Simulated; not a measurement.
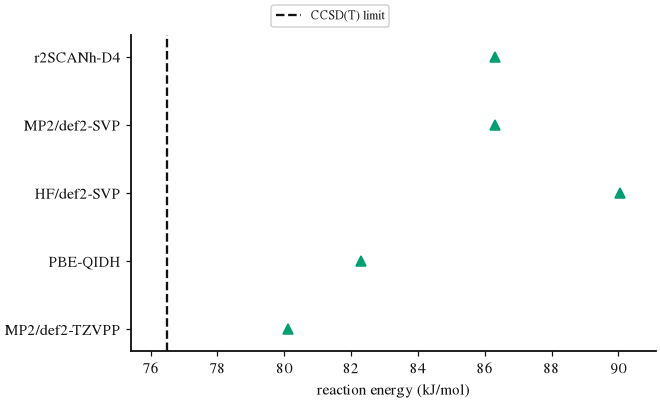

Electronic reaction energy of CH₃ClF₂Ge ([CH3][Ge]([F])([F])[Cl]) + CH₄ (C) → C₂H₆F₂Ge ([CH3][Ge]([CH3])([F])[F]) + HCl (Cl) (SMILES in brackets) at several levels (functionals in def2-TZVPP unless a basis is named), isolated molecules at PBE0-D4 triple-zeta geometries, minima by their frequencies, no zero-point or thermal terms. The line is frozen-core CCSD(T) at the basis limit (MP2 extrapolated from triple and quadruple zeta, plus CCSD(T) less MP2 in a smaller set). PBE-QIDH holds a correlation term that converges slowly with the basis, so part of the distance to the limit is basis error. No dispersion term is added to PBE-QIDH. The distance of MP2/def2-SVP, HF/def2-SVP and MP2/def2-TZVPP to the limit includes basis error.

Which level comes closest to the line (CCSD(T) limit), and which misses most?

Closest MP2/def2-TZVPP (80.1 kJ/mol), against 76.5 kJ/mol; farthest HF/def2-SVP (90.0 kJ/mol).

What do zero-point energy and temperature add?

Zero-point change −7.8 kJ/mol; at 298.15 K and 1 bar the CCSD(T) limit plus thermal terms gives an enthalpy of reaction of 69.5 and a free energy of 68.2 kJ/mol (harmonic PBE0-D4 modes, ideal gas).

Caveats: no scalar relativity up to krypton; outer-core shells are correlated without core-valence functions, which makes the correlated values less sure.
